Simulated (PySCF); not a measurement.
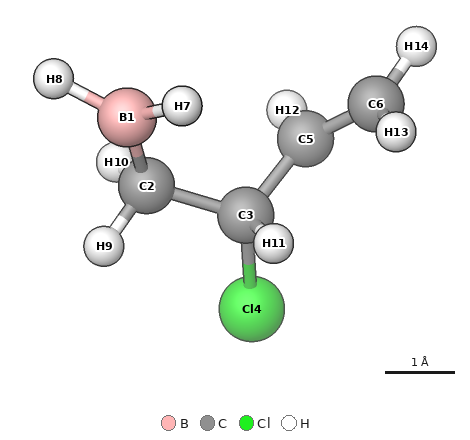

Figure 1. The structure (ball-and-stick view, seen at a tilt; atoms are numbered from 1 in the order of the input). Bond lengths as drawn: B–C 1.56 Å, B–H 1.21 Å, C–C 1.33 to 1.52 Å, C–Cl 1.82 Å and C–H 1.09 to 1.11 Å.

**Two runs on C$_{4}$H$_{8}$BCl**

System: C$_{4}$H$_{8}$BCl.
Method of run 1: GIAO PBE0/STO-3G NMR shielding, non-relativistic, gas phase (PySCF 2.14.0).

The geometry comes from this level: PBE0-D3(BJ)/def2-SVP. Text and figures count atoms from 1; the logs count them from 0 in places.

## The input, run 1
```
{"job": {"kind": "nmr", "xc": "PBE0", "basis": "STO-3G", "pop": true}, "charge": 0, "multiplicity": 1}
B     -1.987808     0.662711     1.024051
C     -1.169505    -0.151014    -0.023078
C      0.295773    -0.382856     0.296193
Cl     1.001205    -1.583782    -0.870715
C      1.102874     0.871216     0.226015
C      1.735058     1.414002     1.266509
H     -1.585098     0.822294     2.154329
H     -3.082464     1.084409     0.730089
H     -1.705517    -1.125503    -0.047326
H     -1.292159     0.241556    -1.047172
H      0.404501    -0.845990     1.287256
H      1.130574     1.358077    -0.756436
H      1.723580     0.939272     2.252676
H      2.286878     2.352415     1.170527
```

The first line tells a small driver script what to run in PySCF; the rest is the geometry in Å.

Launched with:
```bash
OMP_NUM_THREADS=1 python <driver script> task.json out
```

Hardware: 1 CPU thread, shared host.

## Output (run 1)
```
coarse grid: 12016 points
cycle   1  E = -634.6862224454  dE =  1.263e-01  |g| = 2.776e-01  |ddm| = 4.580e+00
cycle   2  E = -634.6999717195  dE = -1.375e-02  |g| = 2.561e-01  |ddm| = 9.027e-01
cycle   3  E = -634.7210107555  dE = -2.104e-02  |g| = 3.236e-02  |ddm| = 3.859e-01
cycle   4  E = -634.7212598114  dE = -2.491e-04  |g| = 1.804e-02  |ddm| = 6.077e-02
cycle   5  E = -634.7213510424  dE = -9.123e-05  |g| = 5.419e-03  |ddm| = 2.645e-02
cycle   6  E = -634.7213596906  dE = -8.648e-06  |g| = 1.028e-03  |ddm| = 7.441e-03
final grid: 110768 points
cycle   7  E = -634.6883570229  dE = -6.156e-06  |g| = 3.162e-03  |ddm| = 1.214e-02
cycle   8  E = -634.6883564262  dE =  5.967e-07  |g| = 3.522e-03  |ddm| = 8.911e-03
cycle   9  E = -634.6883602109  dE = -3.785e-06  |g| = 8.547e-04  |ddm| = 5.098e-03
cycle  10  E = -634.6883604347  dE = -2.238e-07  |g| = 1.074e-04  |ddm| = 1.107e-03
cycle  11  E = -634.6883604385  dE = -3.773e-09  |g| = 1.378e-05  |ddm| = 1.600e-04
cycle  12  E = -634.6883604386  dE = -6.128e-11  |g| = 2.898e-06  |ddm| = 2.311e-05
converged SCF energy = -634.6883604386

GIAO shielding tensors (ppm)
atom      isotropic    diamagn.    paramagn.     s11        s22        s33       span
  0 B       39.617     195.397    -155.780    -31.076     -3.752    153.679    184.755
  1 C      202.602     243.284     -40.683    183.387    207.671    216.747     33.360
  2 C      174.329     245.581     -71.252    150.597    169.137    203.252     52.655
  3 Cl     951.840    1128.296    -176.456    854.415    892.055   1109.050    254.636
  4 C      123.057     253.447    -130.390     33.889    131.337    203.945    170.055
  5 C      128.473     252.860    -124.388     41.141    133.961    210.316    169.175
  6 H       25.464      31.074      -5.610     17.840     27.942     30.611     12.770
  7 H       25.208      29.540      -4.332     19.447     27.796     28.382      8.935
  8 H       31.013      29.539       1.474     25.112     29.246     38.681     13.569
  9 H       30.058      30.885      -0.827     25.013     28.669     36.492     11.479
 10 H       28.926      32.717      -3.790     24.812     26.714     35.252     10.441
 11 H       27.229      31.943      -4.714     24.903     26.652     30.131      5.228
 12 H       27.284      31.455      -4.170     23.677     25.875     32.302      8.625
 13 H       27.233      29.392      -2.159     24.611     25.701     31.388      6.777
```

The input of run 2 differs as follows (lines with − go, lines with + come):
```diff
-"basis": "STO-3G"
+"basis": "6-31G"
```

Predict how the results change.

The total energy of run 2 is 4450.6 kcal/mol lower, which measures the change of settings and not a stability. The HOMO goes from −6.09 to −7.70 eV. The LUMO goes from 1.24 to −1.30 eV. The dipole moment goes from 2.04 to 1.99 D. Of all shieldings, the largest change is that of Cl4, by −187.6 ppm. The SCF takes 14 iterations against 12. The basis functions go from 42 to 74.

## Output (run 2)
```
coarse grid: 12016 points
cycle   1  E = -641.7961254906  dE =  4.537e-01  |g| = 3.430e-01  |ddm| = 3.313e+00
cycle   2  E = -641.8005278680  dE = -4.402e-03  |g| = 3.420e-01  |ddm| = 8.936e-01
cycle   3  E = -641.8311643570  dE = -3.064e-02  |g| = 5.235e-02  |ddm| = 3.877e-01
cycle   4  E = -641.8317415719  dE = -5.772e-04  |g| = 2.591e-02  |ddm| = 8.007e-02
cycle   5  E = -641.8319143020  dE = -1.727e-04  |g| = 7.286e-03  |ddm| = 3.256e-02
cycle   6  E = -641.8319282248  dE = -1.392e-05  |g| = 1.237e-03  |ddm| = 7.530e-03
cycle   7  E = -641.8319286407  dE = -4.160e-07  |g| = 4.409e-04  |ddm| = 2.534e-03
final grid: 110768 points
cycle   8  E = -641.7808737324  dE = -1.484e-05  |g| = 6.294e-03  |ddm| = 1.906e-02
cycle   9  E = -641.7808711441  dE =  2.588e-06  |g| = 7.074e-03  |ddm| = 1.612e-02
cycle  10  E = -641.7808850915  dE = -1.395e-05  |g| = 9.695e-04  |ddm| = 9.221e-03
cycle  11  E = -641.7808853444  dE = -2.528e-07  |g| = 1.915e-04  |ddm| = 1.208e-03
cycle  12  E = -641.7808853538  dE = -9.381e-09  |g| = 6.377e-05  |ddm| = 2.553e-04
cycle  13  E = -641.7808853548  dE = -1.090e-09  |g| = 1.623e-05  |ddm| = 7.761e-05
cycle  14  E = -641.7808853549  dE = -7.310e-11  |g| = 2.969e-06  |ddm| = 1.871e-05
converged SCF energy = -641.7808853549

GIAO shielding tensors (ppm)
atom      isotropic    diamagn.    paramagn.     s11        s22        s33       span
  0 B       33.590     193.895    -160.305    -32.659     -4.410    137.838    170.497
  1 C      152.856     246.803     -93.947    119.822    163.975    174.771     54.949
  2 C      133.717     247.125    -113.408    109.520    130.049    161.582     52.062
  3 Cl     764.269    1146.359    -382.090    550.115    686.094   1056.600    506.485
  4 C       60.708     255.208    -194.500    -50.949     74.959    158.113    209.062
  5 C       85.060     256.835    -171.775    -10.618     93.652    172.145    182.762
  6 H       24.068      29.936      -5.868     16.077     27.154     28.972     12.896
  7 H       24.112      29.103      -4.991     17.816     26.286     28.233     10.416
  8 H       30.615      29.451       1.164     25.793     29.619     36.433     10.640
  9 H       29.413      29.724      -0.311     25.794     28.577     33.869      8.075
 10 H       27.762      32.720      -4.958     24.053     26.334     32.898      8.845
 11 H       26.333      30.337      -4.004     24.042     25.551     29.405      5.363
 12 H       26.882      31.404      -4.522     23.487     26.239     30.921      7.434
 13 H       27.181      29.031      -1.850     24.728     26.257     30.557      5.829
```

## The two runs side by side

```tsv
quantity	run 1	run 2
outcome	converged	converged
total energy (hartree)	−634.688360	−641.780885
HOMO (eV)	−6.09	−7.70
LUMO (eV)	1.24	−1.30
dipole moment (D)	2.04	1.99
shielding of B1 (ppm)	39.6	33.6
shielding of C2 (ppm)	202.6	152.9
shielding of C3 (ppm)	174.3	133.7
shielding of Cl4 (ppm)	951.8	764.3
shielding of C5 (ppm)	123.1	60.7
shielding of C6 (ppm)	128.5	85.1
shielding of H7 (ppm)	25.5	24.1
SCF iterations	12	14
basis functions	42	74
wall time (shared host)	3.3 s	6.6 s
```

Hardware for the timed runs behind this: one thread of Arm Neoverse V2. The machines were shared with other jobs.
